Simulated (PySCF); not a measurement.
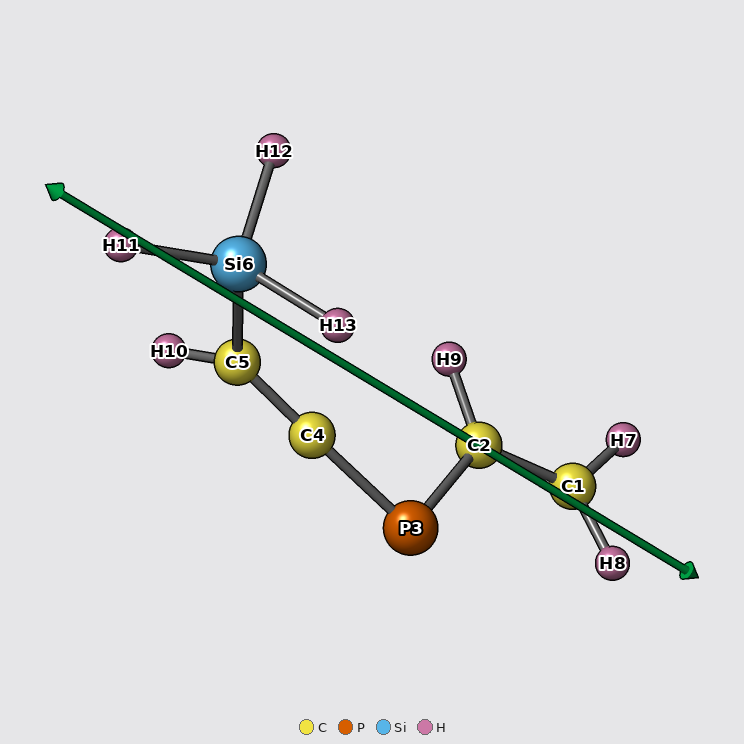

The double arrow shows the direction of the transition dipole to excited singlet state 3 (its length means nothing). Geometry: a distorted geometry made from a computed GFN2-xTB structure, not a minimum. Method: TDDFT ωB97X-D/def2-SVPD, vertical, gas phase, core orbitals frozen in the response (PySCF 2.14.0).

Question: How is the transition polarised?

Answer: Nearly parallel to the C1–C2 bond.

Question: Where does the transition lie, and how strong is it?

Answer: 4.99 eV (249 nm), oscillator strength 0.54, of mixed character, with the largest part HOMO → LUMO+1 (weight 0.33); transition dipole 5.35 D.

Cost: the TDDFT wB97X-D/def2-SVPD run behind this (13 atoms in its input) took 24 s (wall time) on one thread of Arm Neoverse V1, with a peak memory of 0.81 GiB. The host was shared with other jobs.
